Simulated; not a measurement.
**Molecular dynamics of BH₂F₂ (part 1 of 5)**

- system: BH₂F₂, multiplicity 2
- method: UKS PBE0-D4/def2-SVP

It belongs to a series of runs on one base structure; here: dynamics from the highest image of the converged band. Figures and captions count atoms from 1; the log counts them from 0 in places.

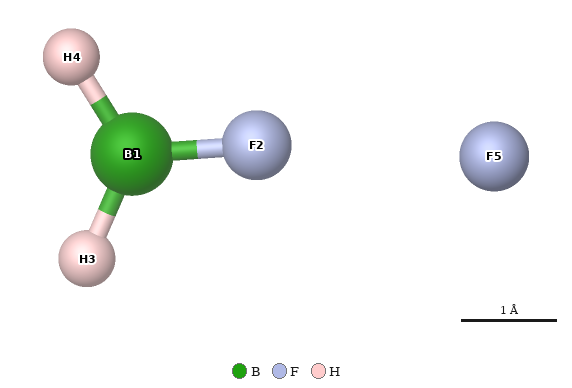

The structure as given in the input (ball-and-stick view, seen on its broad side; atoms are numbered from 1 in the order of the input).

**Input**
```yaml
crystal:
  periodic: [false, false, false]
  atoms:
    - { symbol: B, position_ang: [-0.01585, 6.0e-05, -0.124967] }
    - { symbol: F, position_ang: [-0.087374, -0.007048, 1.191376] }
    - { symbol: H, position_ang: [1.082211, 0.004179, -0.629444] }
    - { symbol: H, position_ang: [-1.055536, 0.000538, -0.741025] }
    - { symbol: F, position_ang: [0.076549, 0.002271, 3.694061] }
magnetization:
  spin_polarized: true
  initial_magnetization: 1
basis:
  gaussian: { orbitals: def2-SVP }
hamiltonian:
  xc: pbe0
  dispersion: d4
md:
  timestep: 0.5
  n_steps: 200
  ensemble: nve
  temperature: 300.0
  initial_velocities: maxwell_boltzmann
  seed: 10561
```

Launched with:
```bash
dft run input.yaml --threads 1 --pin off --max-ram 2048MiB --backend cpu --events-out ev --progress --plain --runs-dir out
```

**The program's output**
```
Engine: dft, aarch64-unknown-linux-gnu
Functional definition: PBE0
  parameter a = 0.25
  parameter kappa = 0.804
  parameter beta = 0.06672455060314922
  exchange = (1 - a)*pbe_x(kappa = kappa, mu = beta*pi^2/3) + a*exact_x
  correlation = pbe_c(beta = beta)
548 factors; integrals over basis functions are off by at most 5.8e-4 eV
mean field evaluation 1: about -6118.1432 eV, gradient 3.6e1 eV
mean field evaluation 2: about -5756.6881 eV, gradient 1.3e2 eV
mean field evaluation 4: about -6127.4683 eV, gradient 2.2e1 eV
mean field evaluation 8: about -6128.9837 eV, gradient 1.7e0 eV
mean field evaluation 16: about -6129.0218 eV, gradient 5.4e-2 eV
mean field evaluation 32: about -6129.0699 eV, gradient 5.7e-6 eV
mean field -6129.06993186 eV, -225.2391655632 hartree, gradient 1.9e-7 eV, S^2 0.751087; 4 other end points of the search recorded, 0 dependent functions left out
the calculation of the forces begins
reference -6129.06994968 eV, -225.2391662180 hartree; 13, 12 occupied and 39, 40 virtual orbitals, 548 factors
md step     0: t =     0.00 fs  T =   300.0 K  F+E_penalty+E_count = -6129.09375479 eV  E_kin = 0.116334 eV  conserved = -6128.97742079 eV  (197 SCF iters)
these checks for a lower state are left out or cut short: starts, cluster_reference, orbital_swaps, neighbouring_geometries, increment
548 factors; integrals over basis functions are off by at most 5.8e-4 eV
mean field evaluation 64: about -6129.0679 eV, gradient 2.0e-5 eV
mean field -6129.06793101 eV, -225.2390920333 hartree, gradient 1.4e-7 eV, S^2 0.751087; 0 other end points of the search recorded, 0 dependent functions left out
the calculation of the forces begins
reference -6129.06794878 eV, -225.2390926862 hartree; 13, 12 occupied and 39, 40 virtual orbitals, 548 factors
md step     1: t =     0.50 fs  T =   294.9 K  F+E_penalty+E_count = -6129.09175185 eV  E_kin = 0.114346 eV  conserved = -6128.97740611 eV  (116 SCF iters)
[... from here on the SCF iterations and repeated set-up lines of each step are left out, up to the last step ...]
md step     2: t =     1.00 fs  T =   280.8 K  F+E_penalty+E_count = -6129.08623174 eV  E_kin = 0.108884 eV  conserved = -6128.97734820 eV  (113 SCF iters)
md step     3: t =     1.50 fs  T =   260.1 K  F+E_penalty+E_count = -6129.07813597 eV  E_kin = 0.100878 eV  conserved = -6128.97725760 eV  (112 SCF iters)
md step     4: t =     2.00 fs  T =   236.6 K  F+E_penalty+E_count = -6129.06890758 eV  E_kin = 0.091752 eV  conserved = -6128.97715602 eV  (108 SCF iters)
md step     5: t =     2.50 fs  T =   214.2 K  F+E_penalty+E_count = -6129.06014959 eV  E_kin = 0.083079 eV  conserved = -6128.97707066 eV  (108 SCF iters)
md step     6: t =     3.00 fs  T =   196.4 K  F+E_penalty+E_count = -6129.05320372 eV  E_kin = 0.076179 eV  conserved = -6128.97702470 eV  (97 SCF iters)
md step     7: t =     3.50 fs  T =   185.1 K  F+E_penalty+E_count = -6129.04879429 eV  E_kin = 0.071766 eV  conserved = -6128.97702809 eV  (101 SCF iters)
md step     8: t =     4.00 fs  T =   180.0 K  F+E_penalty+E_count = -6129.04687486 eV  E_kin = 0.069801 eV  conserved = -6128.97707370 eV  (91 SCF iters)
md step     9: t =     4.50 fs  T =   179.5 K  F+E_penalty+E_count = -6129.04673567 eV  E_kin = 0.069595 eV  conserved = -6128.97714081 eV  (97 SCF iters)
md step    10: t =     5.00 fs  T =   180.8 K  F+E_penalty+E_count = -6129.04731865 eV  E_kin = 0.070114 eV  conserved = -6128.97720455 eV  (114 SCF iters)
md step    11: t =     5.50 fs  T =   181.4 K  F+E_penalty+E_count = -6129.04760417 eV  E_kin = 0.070360 eV  conserved = -6128.97724466 eV  (98 SCF iters)
md step    12: t =     6.00 fs  T =   179.7 K  F+E_penalty+E_count = -6129.04692868 eV  E_kin = 0.069677 eV  conserved = -6128.97725154 eV  (96 SCF iters)
md step    13: t =     6.50 fs  T =   175.1 K  F+E_penalty+E_count = -6129.04514309 eV  E_kin = 0.067916 eV  conserved = -6128.97722669 eV  (104 SCF iters)
md step    14: t =     7.00 fs  T =   168.7 K  F+E_penalty+E_count = -6129.04259936 eV  E_kin = 0.065420 eV  conserved = -6128.97717964 eV  (93 SCF iters)
md step    15: t =     7.50 fs  T =   162.2 K  F+E_penalty+E_count = -6129.04000863 eV  E_kin = 0.062885 eV  conserved = -6128.97712363 eV  (89 SCF iters)
md step    16: t =     8.00 fs  T =   157.7 K  F+E_penalty+E_count = -6129.03823589 eV  E_kin = 0.061164 eV  conserved = -6128.97707180 eV  (106 SCF iters)
md step    17: t =     8.50 fs  T =   157.4 K  F+E_penalty+E_count = -6129.03809040 eV  E_kin = 0.061055 eV  conserved = -6128.97703513 eV  (93 SCF iters)
md step    18: t =     9.00 fs  T =   162.8 K  F+E_penalty+E_count = -6129.04014988 eV  E_kin = 0.063129 eV  conserved = -6128.97702087 eV  (104 SCF iters)
md step    19: t =     9.50 fs  T =   174.3 K  F+E_penalty+E_count = -6129.04463993 eV  E_kin = 0.067607 eV  conserved = -6128.97703256 eV  (93 SCF iters)
md step    20: t =    10.00 fs  T =   191.6 K  F+E_penalty+E_count = -6129.05137429 eV  E_kin = 0.074304 eV  conserved = -6128.97707000 eV  (99 SCF iters)
md step    21: t =    10.50 fs  T =   213.1 K  F+E_penalty+E_count = -6129.05975727 eV  E_kin = 0.082628 eV  conserved = -6128.97712926 eV  (110 SCF iters)
md step    22: t =    11.00 fs  T =   236.3 K  F+E_penalty+E_count = -6129.06884770 eV  E_kin = 0.091645 eV  conserved = -6128.97720287 eV  (106 SCF iters)
md step    23: t =    11.50 fs  T =   258.4 K  F+E_penalty+E_count = -6129.07748227 eV  E_kin = 0.100203 eV  conserved = -6128.97727969 eV  (103 SCF iters)
md step    24: t =    12.00 fs  T =   276.2 K  F+E_penalty+E_count = -6129.08445375 eV  E_kin = 0.107107 eV  conserved = -6128.97734640 eV  (108 SCF iters)
md step    25: t =    12.50 fs  T =   287.1 K  F+E_penalty+E_count = -6129.08872547 eV  E_kin = 0.111337 eV  conserved = -6128.97738879 eV  (99 SCF iters)
md step    26: t =    13.00 fs  T =   289.5 K  F+E_penalty+E_count = -6129.08965179 eV  E_kin = 0.112256 eV  conserved = -6128.97739559 eV  (88 SCF iters)
md step    27: t =    13.50 fs  T =   283.1 K  F+E_penalty+E_count = -6129.08715116 eV  E_kin = 0.109789 eV  conserved = -6128.97736213 eV  (118 SCF iters)
md step    28: t =    14.00 fs  T =   269.4 K  F+E_penalty+E_count = -6129.08177211 eV  E_kin = 0.104478 eV  conserved = -6128.97729377 eV  (100 SCF iters)
md step    29: t =    14.50 fs  T =   251.2 K  F+E_penalty+E_count = -6129.07460264 eV  E_kin = 0.097396 eV  conserved = -6128.97720655 eV  (99 SCF iters)
md step    30: t =    15.00 fs  T =   231.8 K  F+E_penalty+E_count = -6129.06701663 eV  E_kin = 0.089893 eV  conserved = -6128.97712359 eV  (96 SCF iters)
md step    31: t =    15.50 fs  T =   214.7 K  F+E_penalty+E_count = -6129.06031539 eV  E_kin = 0.083248 eV  conserved = -6128.97706745 eV  (99 SCF iters)
md step    32: t =    16.00 fs  T =   202.0 K  F+E_penalty+E_count = -6129.05538025 eV  E_kin = 0.078329 eV  conserved = -6128.97705169 eV  (97 SCF iters)
md step    33: t =    16.50 fs  T =   194.4 K  F+E_penalty+E_count = -6129.05246404 eV  E_kin = 0.075388 eV  conserved = -6128.97707566 eV  (95 SCF iters)
md step    34: t =    17.00 fs  T =   191.0 K  F+E_penalty+E_count = -6129.05119878 eV  E_kin = 0.074073 eV  conserved = -6128.97712553 eV  (97 SCF iters)
md step    35: t =    17.50 fs  T =   189.9 K  F+E_penalty+E_count = -6129.05080532 eV  E_kin = 0.073625 eV  conserved = -6128.97718069 eV  (95 SCF iters)
md step    36: t =    18.00 fs  T =   188.7 K  F+E_penalty+E_count = -6129.05040947 eV  E_kin = 0.073187 eV  conserved = -6128.97722201 eV  (97 SCF iters)
md step    37: t =    18.50 fs  T =   185.9 K  F+E_penalty+E_count = -6129.04934043 eV  E_kin = 0.072103 eV  conserved = -6128.97723783 eV  (97 SCF iters)
md step    38: t =    19.00 fs  T =   180.8 K  F+E_penalty+E_count = -6129.04731825 eV  E_kin = 0.070092 eV  conserved = -6128.97722595 eV  (131 SCF iters)
md step    39: t =    19.50 fs  T =   173.6 K  F+E_penalty+E_count = -6129.04449669 eV  E_kin = 0.067305 eV  conserved = -6128.97719198 eV  (97 SCF iters)
md step    40: t =    20.00 fs  T =   165.7 K  F+E_penalty+E_count = -6129.04138280 eV  E_kin = 0.064237 eV  conserved = -6128.97714600 eV  (94 SCF iters)
md step    41: t =    20.50 fs  T =   158.8 K  F+E_penalty+E_count = -6129.03868250 eV  E_kin = 0.061583 eV  conserved = -6128.97709924 eV  (93 SCF iters)
md step    42: t =    21.00 fs  T =   154.9 K  F+E_penalty+E_count = -6129.03712380 eV  E_kin = 0.060062 eV  conserved = -6128.97706162 eV  (94 SCF iters)
md step    43: t =    21.50 fs  T =   155.4 K  F+E_penalty+E_count = -6129.03729651 eV  E_kin = 0.060256 eV  conserved = -6128.97704076 eV  (97 SCF iters)
md step    44: t =    22.00 fs  T =   161.1 K  F+E_penalty+E_count = -6129.03952992 eV  E_kin = 0.062489 eV  conserved = -6128.97704099 eV  (101 SCF iters)
md step    45: t =    22.50 fs  T =   172.2 K  F+E_penalty+E_count = -6129.04381995 eV  E_kin = 0.066756 eV  conserved = -6128.97706354 eV  (96 SCF iters)
md step    46: t =    23.00 fs  T =   187.5 K  F+E_penalty+E_count = -6129.04980818 eV  E_kin = 0.072702 eV  conserved = -6128.97710644 eV  (102 SCF iters)
md step    47: t =    23.50 fs  T =   205.4 K  F+E_penalty+E_count = -6129.05681451 eV  E_kin = 0.079650 eV  conserved = -6128.97716451 eV  (102 SCF iters)
md step    48: t =    24.00 fs  T =   223.6 K  F+E_penalty+E_count = -6129.06392312 eV  E_kin = 0.086694 eV  conserved = -6128.97722914 eV  (102 SCF iters)
md step    49: t =    24.50 fs  T =   239.4 K  F+E_penalty+E_count = -6129.07012018 eV  E_kin = 0.092831 eV  conserved = -6128.97728934 eV  (91 SCF iters)
md step    50: t =    25.00 fs  T =   250.5 K  F+E_penalty+E_count = -6129.07447082 eV  E_kin = 0.097138 eV  conserved = -6128.97733284 eV  (95 SCF iters)
md step    51: t =    25.50 fs  T =   255.2 K  F+E_penalty+E_count = -6129.07631224 eV  E_kin = 0.098964 eV  conserved = -6128.97734872 eV  (95 SCF iters)
md step    52: t =    26.00 fs  T =   253.0 K  F+E_penalty+E_count = -6129.07542158 eV  E_kin = 0.098091 eV  conserved = -6128.97733081 eV  (95 SCF iters)
md step    53: t =    26.50 fs  T =   244.5 K  F+E_penalty+E_count = -6129.07210603 eV  E_kin = 0.094825 eV  conserved = -6128.97728099 eV  (94 SCF iters)
md step    54: t =    27.00 fs  T =   232.0 K  F+E_penalty+E_count = -6129.06716657 eV  E_kin = 0.089956 eV  conserved = -6128.97721059 eV  (93 SCF iters)
md step    55: t =    27.50 fs  T =   218.1 K  F+E_penalty+E_count = -6129.06171652 eV  E_kin = 0.084578 eV  conserved = -6128.97713840 eV  (94 SCF iters)
md step    56: t =    28.00 fs  T =   205.8 K  F+E_penalty+E_count = -6129.05688858 eV  E_kin = 0.079804 eV  conserved = -6128.97708489 eV  (93 SCF iters)
md step    57: t =    28.50 fs  T =   197.2 K  F+E_penalty+E_count = -6129.05351910 eV  E_kin = 0.076454 eV  conserved = -6128.97706468 eV  (93 SCF iters)
md step    58: t =    29.00 fs  T =   193.0 K  F+E_penalty+E_count = -6129.05192383 eV  E_kin = 0.074843 eV  conserved = -6128.97708077 eV  (93 SCF iters)
md step    59: t =    29.50 fs  T =   192.7 K  F+E_penalty+E_count = -6129.05185123 eV  E_kin = 0.074727 eV  conserved = -6128.97712373 eV  (94 SCF iters)
md step    60: t =    30.00 fs  T =   194.6 K  F+E_penalty+E_count = -6129.05262598 eV  E_kin = 0.075450 eV  conserved = -6128.97717613 eV  (93 SCF iters)
md step    61: t =    30.50 fs  T =   196.5 K  F+E_penalty+E_count = -6129.05341641 eV  E_kin = 0.076197 eV  conserved = -6128.97721968 eV  (93 SCF iters)
md step    62: t =    31.00 fs  T =   196.7 K  F+E_penalty+E_count = -6129.05351748 eV  E_kin = 0.076276 eV  conserved = -6128.97724196 eV  (93 SCF iters)
md step    63: t =    31.50 fs  T =   194.2 K  F+E_penalty+E_count = -6129.05255128 eV  E_kin = 0.075313 eV  conserved = -6128.97723867 eV  (94 SCF iters)
md step    64: t =    32.00 fs  T =   189.1 K  F+E_penalty+E_count = -6129.05053977 eV  E_kin = 0.073326 eV  conserved = -6128.97721340 eV  (92 SCF iters)
md step    65: t =    32.50 fs  T =   182.3 K  F+E_penalty+E_count = -6129.04785551 eV  E_kin = 0.070681 eV  conserved = -6128.97717466 eV  (92 SCF iters)
md step    66: t =    33.00 fs  T =   175.3 K  F+E_penalty+E_count = -6129.04509259 eV  E_kin = 0.067960 eV  conserved = -6128.97713256 eV  (116 SCF iters)
md step    67: t =    33.50 fs  T =   169.7 K  F+E_penalty+E_count = -6129.04290822 eV  E_kin = 0.065812 eV  conserved = -6128.97709631 eV  (94 SCF iters)
md step    68: t =    34.00 fs  T =   167.1 K  F+E_penalty+E_count = -6129.04187492 eV  E_kin = 0.064802 eV  conserved = -6128.97707271 eV  (93 SCF iters)
md step    69: t =    34.50 fs  T =   168.4 K  F+E_penalty+E_count = -6129.04236802 eV  E_kin = 0.065302 eV  conserved = -6128.97706602 eV  (92 SCF iters)
md step    70: t =    35.00 fs  T =   173.9 K  F+E_penalty+E_count = -6129.04449671 eV  E_kin = 0.067419 eV  conserved = -6128.97707743 eV  (93 SCF iters)
md step    71: t =    35.50 fs  T =   183.0 K  F+E_penalty+E_count = -6129.04808151 eV  E_kin = 0.070976 eV  conserved = -6128.97710561 eV  (96 SCF iters)
md step    72: t =    36.00 fs  T =   194.8 K  F+E_penalty+E_count = -6129.05267532 eV  E_kin = 0.075529 eV  conserved = -6128.97714679 eV  (94 SCF iters)
md step    73: t =    36.50 fs  T =   207.4 K  F+E_penalty+E_count = -6129.05762566 eV  E_kin = 0.080431 eV  conserved = -6128.97719459 eV  (94 SCF iters)
md step    74: t =    37.00 fs  T =   219.0 K  F+E_penalty+E_count = -6129.06217610 eV  E_kin = 0.084935 eV  conserved = -6128.97724089 eV  (95 SCF iters)
md step    75: t =    37.50 fs  T =   227.8 K  F+E_penalty+E_count = -6129.06559750 eV  E_kin = 0.088321 eV  conserved = -6128.97727651 eV  (94 SCF iters)
md step    76: t =    38.00 fs  T =   232.2 K  F+E_penalty+E_count = -6129.06733386 eV  E_kin = 0.090041 eV  conserved = -6128.97729306 eV  (97 SCF iters)
md step    77: t =    38.50 fs  T =   231.7 K  F+E_penalty+E_count = -6129.06713396 eV  E_kin = 0.089849 eV  conserved = -6128.97728495 eV  (92 SCF iters)
md step    78: t =    39.00 fs  T =   226.6 K  F+E_penalty+E_count = -6129.06513323 eV  E_kin = 0.087881 eV  conserved = -6128.97725238 eV  (93 SCF iters)
md step    79: t =    39.50 fs  T =   218.3 K  F+E_penalty+E_count = -6129.06184801 eV  E_kin = 0.084646 eV  conserved = -6128.97720224 eV  (94 SCF iters)
md step    80: t =    40.00 fs  T =   208.7 K  F+E_penalty+E_count = -6129.05806551 eV  E_kin = 0.080918 eV  conserved = -6128.97714727 eV  (92 SCF iters)
md step    81: t =    40.50 fs  T =   200.0 K  F+E_penalty+E_count = -6129.05464525 eV  E_kin = 0.077543 eV  conserved = -6128.97710246 eV  (93 SCF iters)
md step    82: t =    41.00 fs  T =   193.9 K  F+E_penalty+E_count = -6129.05228753 eV  E_kin = 0.075208 eV  conserved = -6128.97707991 eV  (93 SCF iters)
md step    83: t =    41.50 fs  T =   191.5 K  F+E_penalty+E_count = -6129.05134741 eV  E_kin = 0.074263 eV  conserved = -6128.97708432 eV  (98 SCF iters)
md step    84: t =    42.00 fs  T =   192.5 K  F+E_penalty+E_count = -6129.05176144 eV  E_kin = 0.074650 eV  conserved = -6128.97711147 eV  (94 SCF iters)
md step    85: t =    42.50 fs  T =   195.9 K  F+E_penalty+E_count = -6129.05311022 eV  E_kin = 0.075960 eV  conserved = -6128.97715043 eV  (95 SCF iters)
md step    86: t =    43.00 fs  T =   200.1 K  F+E_penalty+E_count = -6129.05478444 eV  E_kin = 0.077596 eV  conserved = -6128.97718821 eV  (95 SCF iters)
md step    87: t =    43.50 fs  T =   203.6 K  F+E_penalty+E_count = -6129.05618511 eV  E_kin = 0.078971 eV  conserved = -6128.97721439 eV  (94 SCF iters)
md step    88: t =    44.00 fs  T =   205.4 K  F+E_penalty+E_count = -6129.05688700 eV  E_kin = 0.079663 eV  conserved = -6128.97722385 eV  (94 SCF iters)
md step    89: t =    44.50 fs  T =   205.0 K  F+E_penalty+E_count = -6129.05672253 eV  E_kin = 0.079506 eV  conserved = -6128.97721694 eV  (94 SCF iters)
md step    90: t =    45.00 fs  T =   202.6 K  F+E_penalty+E_count = -6129.05578099 eV  E_kin = 0.078583 eV  conserved = -6128.97719800 eV  (96 SCF iters)
md step    91: t =    45.50 fs  T =   199.0 K  F+E_penalty+E_count = -6129.05434491 eV  E_kin = 0.077172 eV  conserved = -6128.97717307 eV  (118 SCF iters)
md step    92: t =    46.00 fs  T =   195.1 K  F+E_penalty+E_count = -6129.05279641 eV  E_kin = 0.075648 eV  conserved = -6128.97714822 eV  (93 SCF iters)
md step    93: t =    46.50 fs  T =   191.8 K  F+E_penalty+E_count = -6129.05152093 eV  E_kin = 0.074392 eV  conserved = -6128.97712848 eV  (94 SCF iters)
md step    94: t =    47.00 fs  T =   190.1 K  F+E_penalty+E_count = -6129.05082585 eV  E_kin = 0.073708 eV  conserved = -6128.97711742 eV  (95 SCF iters)
md step    95: t =    47.50 fs  T =   190.2 K  F+E_penalty+E_count = -6129.05088205 eV  E_kin = 0.073765 eV  conserved = -6128.97711704 eV  (96 SCF iters)
md step    96: t =    48.00 fs  T =   192.3 K  F+E_penalty+E_count = -6129.05169112 eV  E_kin = 0.074563 eV  conserved = -6128.97712771 eV  (107 SCF iters)
md step    97: t =    48.50 fs  T =   195.8 K  F+E_penalty+E_count = -6129.05307983 eV  E_kin = 0.075932 eV  conserved = -6128.97714802 eV  (95 SCF iters)
md step    98: t =    49.00 fs  T =   200.0 K  F+E_penalty+E_count = -6129.05472397 eV  E_kin = 0.077549 eV  conserved = -6128.97717466 eV  (94 SCF iters)
md step    99: t =    49.50 fs  T =   203.7 K  F+E_penalty+E_count = -6129.05620279 eV  E_kin = 0.079000 eV  conserved = -6128.97720251 eV  (93 SCF iters)
md step   100: t =    50.00 fs  T =   205.9 K  F+E_penalty+E_count = -6129.05708147 eV  E_kin = 0.079856 eV  conserved = -6128.97722521 eV  (94 SCF iters)
md step   101: t =    50.50 fs  T =   205.7 K  F+E_penalty+E_count = -6129.05701180 eV  E_kin = 0.079775 eV  conserved = -6128.97723636 eV  (108 SCF iters)
md step   102: t =    51.00 fs  T =   202.7 K  F+E_penalty+E_count = -6129.05583089 eV  E_kin = 0.078599 eV  conserved = -6128.97723139 eV  (105 SCF iters)
md step   103: t =    51.50 fs  T =   197.1 K  F+E_penalty+E_count = -6129.05363008 eV  E_kin = 0.076421 eV  conserved = -6128.97720942 eV  (97 SCF iters)
md step   104: t =    52.00 fs  T =   189.8 K  F+E_penalty+E_count = -6129.05076483 eV  E_kin = 0.073591 eV  conserved = -6128.97717433 eV  (91 SCF iters)
md step   105: t =    52.50 fs  T =   182.2 K  F+E_penalty+E_count = -6129.04778932 eV  E_kin = 0.070654 eV  conserved = -6128.97713501 eV  (92 SCF iters)
md step   106: t =    53.00 fs  T =   175.9 K  F+E_penalty+E_count = -6129.04532100 eV  E_kin = 0.068219 eV  conserved = -6128.97710202 eV  (94 SCF iters)
md step   107: t =    53.50 fs  T =   172.2 K  F+E_penalty+E_count = -6129.04387546 eV  E_kin = 0.066791 eV  conserved = -6128.97708449 eV  (103 SCF iters)
md step   108: t =    54.00 fs  T =   171.8 K  F+E_penalty+E_count = -6129.04372622 eV  E_kin = 0.066640 eV  conserved = -6128.97708643 eV  (104 SCF iters)
md step   109: t =    54.50 fs  T =   174.7 K  F+E_penalty+E_count = -6129.04484304 eV  E_kin = 0.067738 eV  conserved = -6128.97710526 eV  (87 SCF iters)
md step   110: t =    55.00 fs  T =   180.0 K  F+E_penalty+E_count = -6129.04693055 eV  E_kin = 0.069797 eV  conserved = -6128.97713325 eV  (106 SCF iters)
md step   111: t =    55.50 fs  T =   186.7 K  F+E_penalty+E_count = -6129.04954642 eV  E_kin = 0.072385 eV  conserved = -6128.97716092 eV  (104 SCF iters)
md step   112: t =    56.00 fs  T =   193.6 K  F+E_penalty+E_count = -6129.05224728 eV  E_kin = 0.075066 eV  conserved = -6128.97718098 eV  (88 SCF iters)
md step   113: t =    56.50 fs  T =   199.9 K  F+E_penalty+E_count = -6129.05470524 eV  E_kin = 0.077515 eV  conserved = -6128.97718989 eV  (99 SCF iters)
md step   114: t =    57.00 fs  T =   205.2 K  F+E_penalty+E_count = -6129.05676259 eV  E_kin = 0.079574 eV  conserved = -6128.97718886 eV  (89 SCF iters)
```

Time and hardware: the PBE0-D4/def2-SVP dynamics run behind this (5 atoms in its input) needed 11 min (wall time) on one thread of Arm Neoverse V2, with a peak memory of 0.12 GiB. The host was shared, and the program was a development build.
